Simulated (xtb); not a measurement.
# C2H9BGeS: geometry relaxation (part 4 of 4)

Continued. System: C2H9BGeS, SMILES B[CH2][GeH2][S]C. Method: GFN1-xTB (xtb 6.7.1). 

Geometry of the input (Å):
```
B  -0.7532  -1.0566  2.3053
C  0.0520  -1.6440  1.0596
Ge 0.5636  -0.2134  -0.1464
S  -1.0762  0.7227  -1.0128
C  -0.1493  1.9407  -2.2284
H  -0.1685  -0.7349  3.2410
H  -1.8587  -0.9774  2.1075
H  -0.5176  -2.4789  0.5379
H  0.9587  -2.2043  1.3733
H  1.4384  0.8811  0.6919
H  1.4993  -0.7704  -1.1845
H  0.3278  2.6656  -1.5800
H  0.4665  1.4702  -2.7827
H  -0.9786  2.5650  -2.6562
```

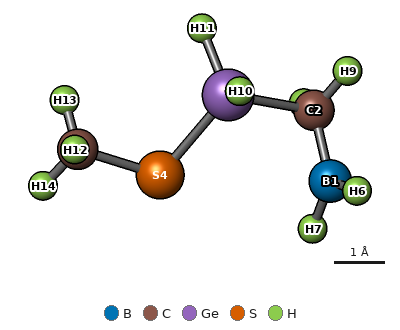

Fig. 1: The geometry at step 16 of the log (ball-and-stick view, seen on its broad side; atoms are numbered from 1 in the order of the input).

## Trajectory as extended XYZ, continued
```
14
Properties=species:S:1:pos:R:3 step=13 energy=-431.13116
B    -0.7762   -0.9985    2.0927
C     0.0742   -1.7573    1.0814
Ge    0.7742   -0.2357   -0.0076
S    -0.9559    0.8146   -0.8162
C    -0.3074    1.9428   -2.0934
H    -0.2815   -0.5242    3.0735
H    -1.9276   -0.7631    1.8893
H    -0.4501   -2.4166    0.3865
H     0.9562   -2.2685    1.4734
H     1.6632    0.6401    0.8029
H     1.6324   -0.7954   -1.0883
H     0.2789    2.7464   -1.6553
H     0.3003    1.4166   -2.8250
H    -1.1767    2.3641   -2.5885
14
Properties=species:S:1:pos:R:3 step=14 energy=-431.13153
B    -0.7815   -0.9984    2.0874
C     0.0768   -1.7565    1.0830
Ge    0.7766   -0.2363   -0.0084
S    -0.9524    0.8220   -0.8084
C    -0.3065    1.9439   -2.0918
H    -0.2923   -0.5118    3.0646
H    -1.9355   -0.7765    1.8827
H    -0.4396   -2.4236    0.3912
H     0.9604   -2.2595    1.4817
H     1.6702    0.6359    0.8013
H     1.6265   -0.7994   -1.0939
H     0.2845    2.7459   -1.6575
H     0.2950    1.4128   -2.8245
H    -1.1782    2.3666   -2.5819
14
Properties=species:S:1:pos:R:3 step=16 energy=-431.13206
B    -0.7957   -0.9986    2.0762
C     0.0864   -1.7531    1.0899
Ge    0.7791   -0.2395   -0.0120
S    -0.9490    0.8341   -0.7931
C    -0.3052    1.9472   -2.0853
H    -0.3237   -0.4802    3.0457
H    -1.9567   -0.8151    1.8633
H    -0.4130   -2.4409    0.4054
H     0.9739   -2.2355    1.5052
H     1.6894    0.6226    0.7892
H     1.6139   -0.8052   -1.1077
H     0.3036    2.7405   -1.6610
H     0.2774    1.4059   -2.8266
H    -1.1764    2.3830   -2.5636
14
Properties=species:S:1:pos:R:3 step=17 energy=-431.13215
B    -0.8000   -0.9982    2.0730
C     0.0907   -1.7525    1.0928
Ge    0.7796   -0.2411   -0.0135
S    -0.9486    0.8355   -0.7905
C    -0.3046    1.9483   -2.0829
H    -0.3353   -0.4737    3.0424
H    -1.9608   -0.8215    1.8536
H    -0.4036   -2.4460    0.4091
H     0.9789   -2.2294    1.5136
H     1.6931    0.6203    0.7848
H     1.6094   -0.8082   -1.1125
H     0.3103    2.7370   -1.6596
H     0.2720    1.4060   -2.8281
H    -1.1769    2.3886   -2.5566
```

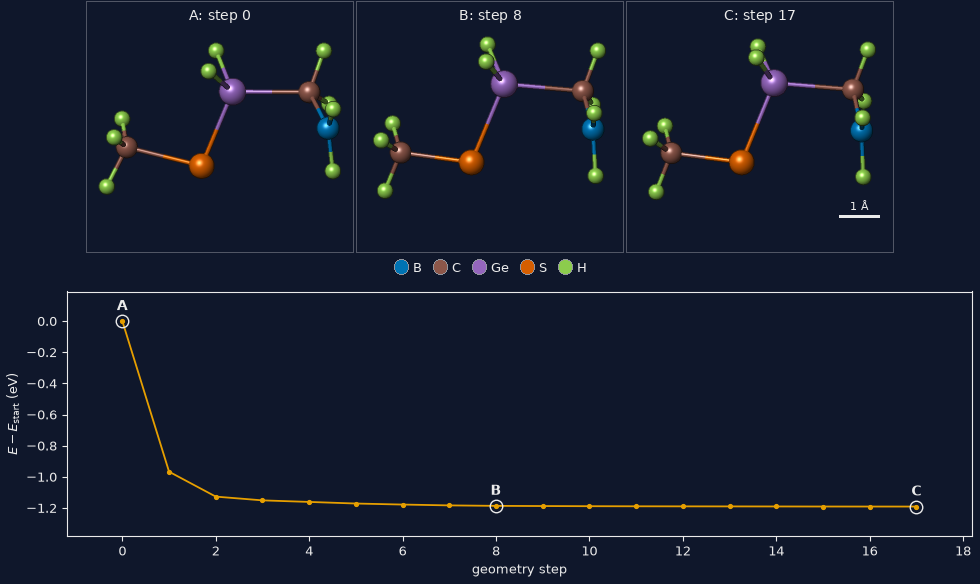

Fig. 2: Frames of the relaxation (ball-and-stick view, seen at a tilt) above the curves, on which the letters mark them (steps are counted from 0).

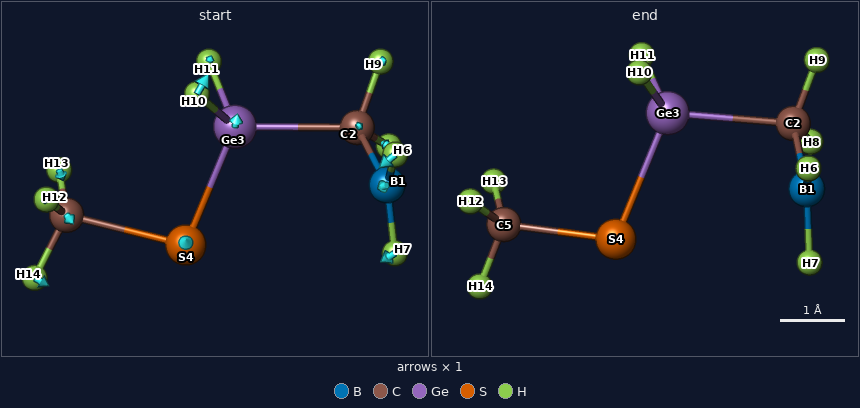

Fig. 3: Before (left) and after (right) the relaxation, at one scale (ball-and-stick view, seen at a tilt). The teal arrows give the displacements, at true length. After 17 geometry steps the energy has fallen by 1.190 eV. The largest move after the best rigid fit is that of H10, 0.40 Å. By element the largest moves are H 0.40 Å, S 0.30 Å, Ge 0.25 Å, B 0.24 Å, C 0.22 Å. Among the contacts that change: Ge3–H10 1.633 → 1.488 Å, C5–H13 0.953 → 1.087 Å, S4–C5 1.955 → 1.823 Å, Ge3–S4 2.077 → 2.179 Å. Among the angles that change: H13–C5–H14 122.0° → 109.2°, H6–B1–H7 128.5° → 117.5°, B1–C2–Ge3 110.3° → 100.6°. (Atoms are counted from 1 in the order of the input.)

## Summary

- outcome: converged
- electrons treated: 30
- total energy: −15.843814 hartree
- dispersion energy: −0.005347 hartree
- basis functions: 50
- HOMO: −11.49 eV
- LUMO: −7.10 eV
- dipole moment: 2.33 D
- peak memory: 0.071 GiB

## Notes

Settings noted for this run: method = gfn1-xtb; task = optimise; x = {"opt_engine": "rf"}; opt_level = normal; partner = base.

Time and hardware: the xtb run behind this (14 atoms in its input) took 0.31 s of wall time on one thread of Intel Xeon at 2.7 GHz. The command was `xtb mol.xyz -o normal --gfn 1 --input xtb.inp | tee run.log`. The host was shared with other jobs.
